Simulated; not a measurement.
## Electronic structure of FH$_{4}$OPSi (SMILES F[SiH2]OP) in real space

```yaml
atoms:
  - { symbol: F, position_ang: [-1.9336, 1.6558, -0.5346] }
  - { symbol: Si, position_ang: [-0.4809, 1.2237, -0.0144] }
  - { symbol: O, position_ang: [-0.3019, -0.3851, -0.3436] }
  - { symbol: P, position_ang: [1.0739, -1.3305, -0.3682] }
  - { symbol: H, position_ang: [0.5493, 1.9982, -0.7494] }
  - { symbol: H, position_ang: [-0.4163, 1.4618, 1.4470] }
  - { symbol: H, position_ang: [1.9776, -0.4496, -1.0522] }
  - { symbol: H, position_ang: [1.6477, -0.9843, 0.9013] }
```

These are results of RKS B3LYP-D4/6-31G* in the program, not measurements.

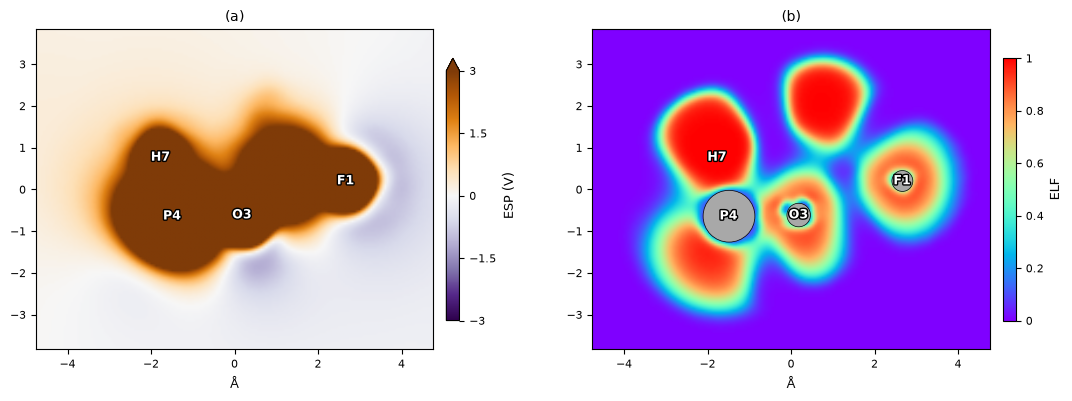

Figure 1. (a) electrostatic potential; (b) ELF on the plane of atoms O3, P4 and H7. Grey discs cover the atomic cores in the ELF map.

**Describe what can be read from this map.**

The plane passes through F, O, P and H nuclei. P–O (1.67 Å): the ELF peaks at about 0.85 between the atoms: a shared but strongly polarised pair. P–H (1.44 Å): the ELF climbs to about 1 towards the hydrogen, as it does in any bond to H. The ELF also peaks beside P4, O3 and F1, away from the bonds: lone-pair regions. In this plane, outside the dense part of the molecule, the potential is most negative (−1.2 V) near O3.

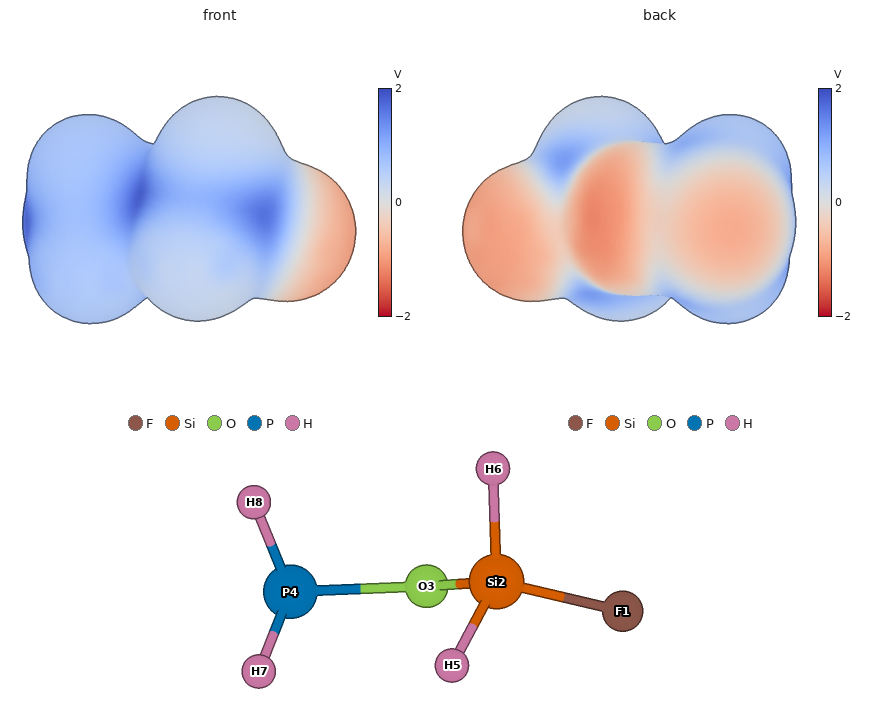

Figure 2. The electrostatic potential painted on the density surface at 0.002 e/bohr³, seen from the front and from behind; the colour scale runs from red (negative) to blue (positive). The bare structure is drawn below in the same view.

**Where is the surface potential most negative and most positive?**

The most negative region (about −1.1 V) lies over O3, the most positive (about +1.7 V) over Si2 and P4. O3 is a likely acceptor of a hydrogen bond.

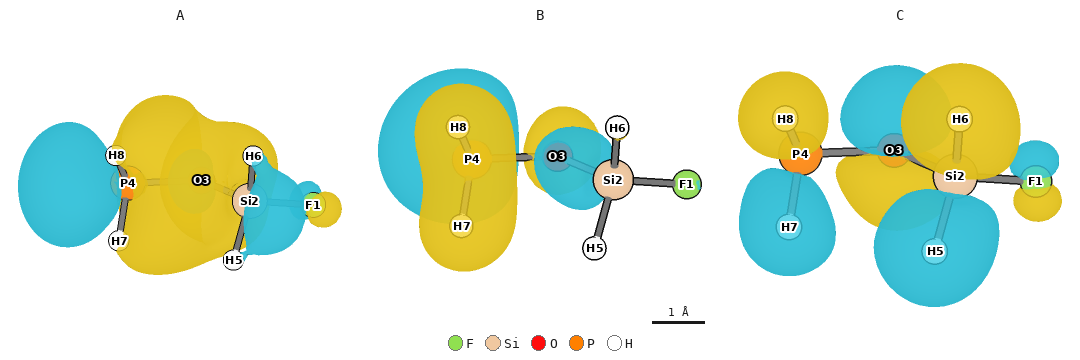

Figure 3. Three frontier orbitals at ±0.08 Å⁻³ᐟ² (yellow and cyan are the two phases), in no order.

**Which picture is the HOMO−1, the HOMO and the LUMO?**

C is the HOMO−1 (−8.66 eV). By Hirshfeld shares it lies mainly on O3 (about 45 %), Si2 (about 15 %), H6 (about 10 %), H5 (about 10 %) and P4 (about 10 %). B is the HOMO (−7.37 eV). Its weight (Hirshfeld) is mainly on P4 (about 65 %), O3 (about 15 %), H8 (about 10 %) and H7 (about 5 %); largely a lone pair of P4. A is the LUMO (−0.46 eV). By Hirshfeld shares it lies mainly on P4 (about 55 %), O3 (about 15 %) and Si2 (about 15 %).

**What is the HOMO–LUMO gap?**

6.91 eV between the orbital energies.

Cost: the B3LYP-D4/6-31G* relaxation behind this (8 atoms in its input) needed 17 s of wall time on one thread of AMD EPYC 9R45 (Zen 5), with a peak memory of 0.17 GiB. Command: `dft run input.yaml --threads 1 --pin off --max-ram 2048MiB --backend cpu --events-out ev --progress --plain --runs-dir out`. The host was shared, and the program was a development build.
